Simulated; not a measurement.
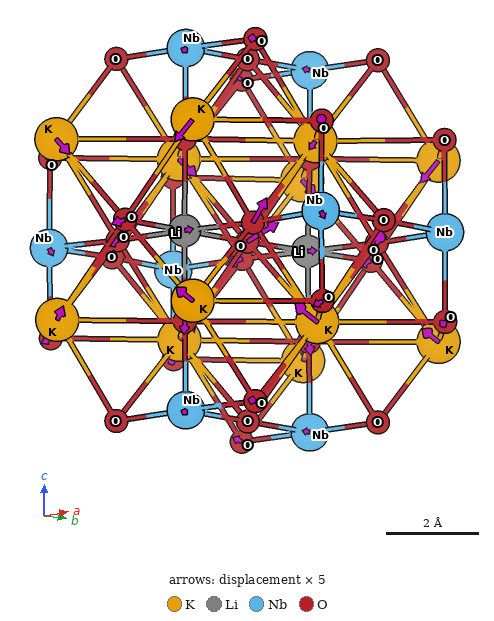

This is a relaxation of a defect cell of composition K8Li2Nb6O24. The starting structure is drawn; purple arrows show the displacements, magnified 5 times.

A ball-and-stick model of the atoms within 5.0 Å of the atom that moves most (axes of the cell of the calculation, reduced to other axes (origin shifted)), seen from a free direction. Lengths and directions refer to the drawn axes.

These are results of DFT, PBEsol, PAW, plane waves, not measurements. Settings: plane-wave cutoff 420 eV; k-point mesh 1 × 1 × 1; mesh shifted by (0.25, 0.25, 0.25); collinear spin; atoms relaxed in a fixed cell; force threshold 0.03 eV/Å; at most 80 steps.

Question: Describe the change and its energy.

Answer: An O atom moves most: 0.17 Å along [2 3 2]. By element the largest moves are O 0.17 Å, K 0.17 Å, Nb 0.11 Å, Li 0.05 Å. The cell stays as it was. Some distances before and after: K–O 2.828 → 2.659 Å, K–O 2.851 → 2.703 Å, K–O 2.800 → 2.926 Å, K–O 2.852 → 2.729 Å. Bond angles that change, for instance: K–O–Li 92.5° → 85.4°, K–O–Nb 88.2° → 94.6°, K–O–K 88.4° → 94.3°. The energy falls by 0.720 eV per cell of the calculation in 10 geometry steps. Largest force component: 1.4 eV/Å at the start, 0.018 eV/Å at the end. The program noted that the starting moments weren't kept. Cost: 15 s on 1 × NVIDIA GB200 with 8 threads of Arm Neoverse-V2, peak memory 1.7 GiB.

Limits of the set-up: the periodic images lie only 8.0 Å apart, so the values are limited by the cell's size.
